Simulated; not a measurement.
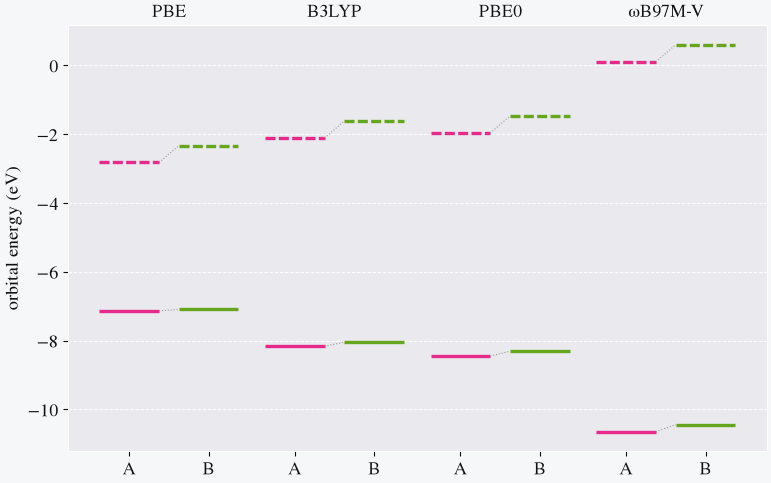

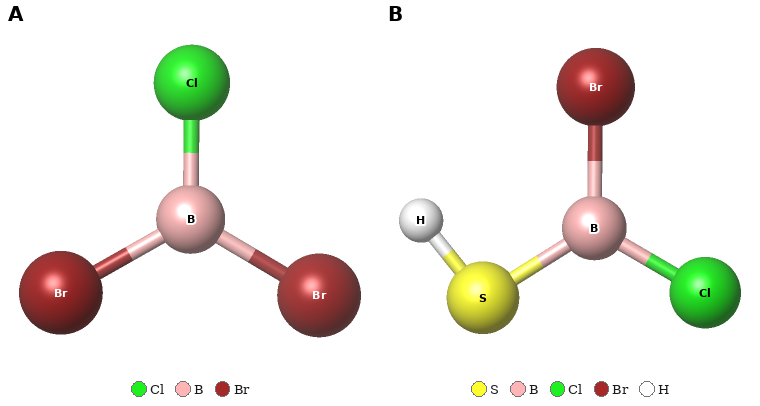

One change: A, BBr₂Cl (SMILES ClB(Br)Br), becomes B, BHSBrCl (SMILES SB(Cl)Br). Br on B is replaced by SH. HOMO (solid) and LUMO (dashed) computed in def2-TZVPP at PBE0-D4/def2-TZVP geometries, both minima by their frequencies, gas phase. Empty levels above zero depend strongly on the basis.

Q: What does the change do to HOMO and LUMO?

A: PBE: the HOMO rises by 0.04 eV, the LUMO rises by 0.49 eV, and the separation goes from 4.31 to 4.76 eV. B3LYP: the HOMO rises by 0.13 eV, the LUMO rises by 0.50 eV, and the separation goes from 6.05 to 6.43 eV. PBE0: the HOMO rises by 0.14 eV, the LUMO rises by 0.50 eV, and the separation goes from 6.48 to 6.84 eV. ωB97M-V: the HOMO rises by 0.21 eV, the LUMO rises by 0.50 eV, and the separation goes from 10.75 to 11.04 eV.

Q: Do the functionals agree on the effect?

A: They agree on the direction for both levels; the HOMO shift lies between 0.04 and 0.21 eV and the LUMO shift between 0.49 and 0.50 eV, while the separations themselves differ by up to 6.4 eV between functionals.
